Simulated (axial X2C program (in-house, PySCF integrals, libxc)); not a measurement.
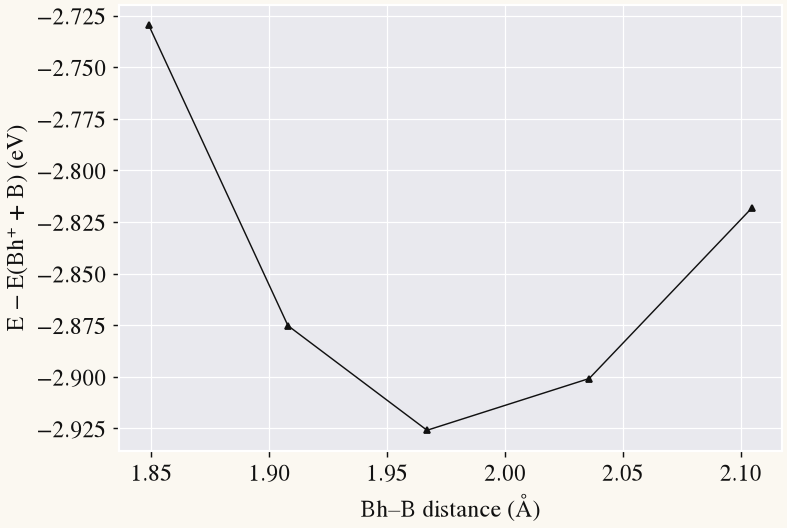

Energy at 5 bond lengths, for one set of occupations held fixed; the line joins the points. A polynomial of degree 3 through 5 points gives rₑ = 1.979 Å, ωₑ = 676.0 cm⁻¹ and Bₑ = 0.4071 cm⁻¹. The minimum lies 2.93 eV below Bh⁺ + B, each computed as one determinant at the same level.

**Relativistic diatomic calculation for BhB⁺**

- system: BhB⁺, single determinant with Ω = 1/2 (not the lowest found).
- method: PBE0, two-component X2C with atomic mean-field Coulomb and Gaunt terms, Bh dyall-cv3z, B dyall-v3z (cores contracted) (axial X2C program (in-house, PySCF integrals, libxc))

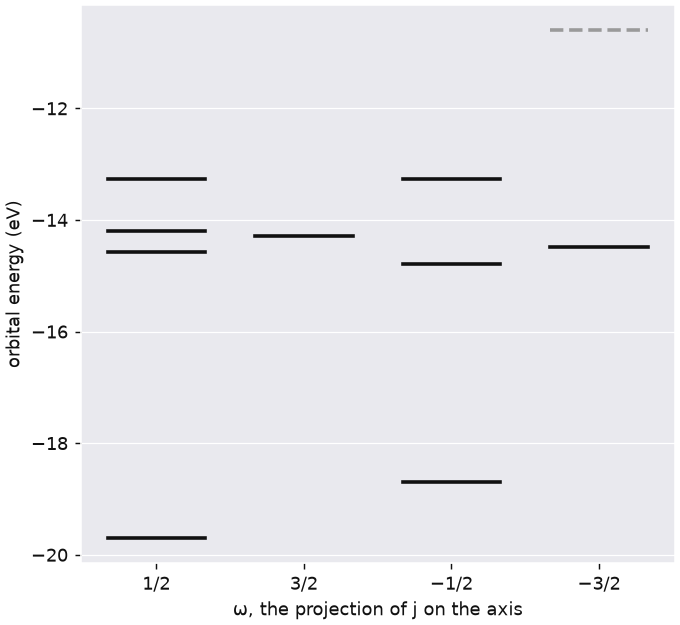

Orbital energies near the frontier at 1.97 Å, filled (solid) and empty (dashed). The highest filled spinor (1/2; 65 % Bh d, 23 % B p) lies at −13.27 eV, the lowest empty one (−3/2; 69 % Bh d, 26 % B p) at −10.60 eV.

Input and output of the run follow.

## The input
```
{"zs": [107, 5], "q": 1, "bas": ["dyall-cv3z", "dyall-v3z"], "levels": ["PBE0", "HF", "r2SCAN0"], "cc": true, "r0": 2.26, "thr": -1.0, "nmax": 90, "npts": 10, "nst": 2, "ntry": 6}
```

The line is the task of a batch: nuclear charges, charge, bases, the levels to run, a first guess of the distance and further settings. This report covers PBE0 with spin-orbit coupling. The log is that of the reference distance 1.967 Å.

The run was one of a batch that the task file lists, launched with:
```bash
python <driver script> task.json out
```

## The program's output
```
two-component X2C + atomic mean field  PBE0
basis functions 263  fitting functions 1206  grid points 5076
iter        total energy     max residual
   1     -41729.520518419     5.27e+01
   2     -41735.637406266     6.74e-02
   3     -41735.334758577     1.97e-01
   4     -41735.700466369     5.00e-02
   5     -41735.739371763     1.72e-02
   6     -41735.743008498     1.96e-03
   7     -41735.743034457     1.74e-03
   8     -41735.743068797     4.89e-04
   9     -41735.743073034     1.29e-04
  10     -41735.743075322     6.88e-05
  11     -41735.743076463     5.19e-05
  12     -41735.743077068     3.32e-05
  13     -41735.743077309     1.23e-05
  14     -41735.743077353     3.73e-06
  15     -41735.743077356     3.08e-06
  16     -41735.743077357     1.22e-06
converged
one-electron -56457.48826074  Coulomb 15289.85837192  exact exchange -161.50957423  xc functional -497.78134105  nuclear repulsion 143.92974471  atomic mean-field constant -52.75201797
```

## The points of the curve

```tsv
R (Å)	E (hartree)	dipole (D; origin at the first atom, positive when the second is positive)	highest filled (eV)	lowest empty (eV)
1.849	−41735.735872	0.82	−13.48	−10.89
1.908	−41735.741215	1.07	−13.36	−10.74
1.967	−41735.743077	1.34	−13.27	−10.60
2.036	−41735.742156	1.64	−13.12	−10.48
2.105	−41735.739124	1.93	−13.01	−10.38
```

## Key numbers

| quantity | value |
| --- | --- |
| outcome | converged |
| bond length rₑ | 1.979 Å |
| ωₑ | 676.0 cm⁻¹ |
| energy at the minimum | −41735.74311 hartree |
| depth below the fragments | 2.93 eV |
| hardware | 1 CPU thread, shared host |
| wall time | 11 s |

## Remarks

Caveats: 5 of the 10 points asked for were kept.
